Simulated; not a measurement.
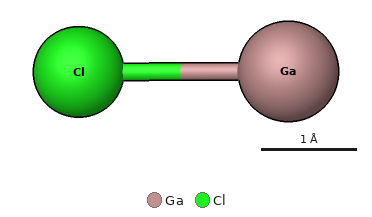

**Figure 1.** The structure as given in the input (ball-and-stick view, seen on its broad side). Sticks mark near contacts. Bond lengths as drawn: Cl–Ga 2.22 Å.

Run report: GaCl, single-point calculation

GaCl, computed with RPA (PBE)/def2-TZVPP, RKS.

The geometry was optimised with PBE0/def2-SVP.

**Input file**
```yaml
crystal:
  periodic: [false, false, false]
  atoms:
    - symbol: Ga
      position_ang: [0.048771, 0.672506, 0.105064]
    - symbol: Cl
      position_ang: [1.361529, -1.033206, 0.636436]
basis:
  gaussian:
    orbitals: def2-TZVPP
hamiltonian:
  xc: {name: PBE}
correlation:
  method: rpa
  frozen_orbitals: {Cl: 5, Ga: 9}
```

Command:
```bash
dft run input.yaml --threads 1 --pin off --max-ram 3480MiB --events-out events.jsonl --progress --plain --runs-dir runs
```

**What the program printed**
```
Functional definition: PBE
  name "PBE"
  parameter kappa = 0.804
  parameter beta = 0.06672455060314922
  exchange = pbe_x(kappa = kappa, mu = beta*pi^2/3)
  correlation = pbe_c(beta = beta)
571 factors; integrals over basis functions are off by at most 1.2e-3 eV
mean field evaluation 1: about -64888.3970 eV, gradient 3.1e1 eV
mean field evaluation 2: about -64888.3968 eV, gradient 3.1e1 eV
mean field evaluation 4: about -64889.4822 eV, gradient 1.1e1 eV
mean field evaluation 8: about -64889.7970 eV, gradient 2.0e-1 eV
mean field evaluation 16: about -64889.7971 eV, gradient 6.0e-6 eV
mean field -64889.79708784 eV, -2384.6560590938 hartree, gradient 6.0e-6 eV, S^2 0.000000; 0 other end points of the search recorded, 0 dependent functions left out
14 core orbitals not correlated: weight in the atoms' cores, before any rotation towards them, 1.000 or more for the frozen orbitals, at most 0.000 for the correlated occupied ones
reference -64839.19645743 eV, -2382.7965202245 hartree; 10, 10 occupied and 66, 66 virtual orbitals, 571 factors
Total energy: -64855.80133568 eV, -2383.4067382453 hartree
```

**Results in brief**

| quantity | value |
| --- | --- |
| outcome | converged |
| total energy | −2383.406738 hartree |
| SCF energy | −2384.656060 hartree |
| correlation energy | −0.610218 hartree |
| basis functions | 90 |
| SCF solution under orbital rotations | stable |
| hardware | 1 thread of Arm Neoverse V2, 24 GiB of memory available, shared host |
| wall time | 1.6 s |
| peak memory | 0.11 GiB |
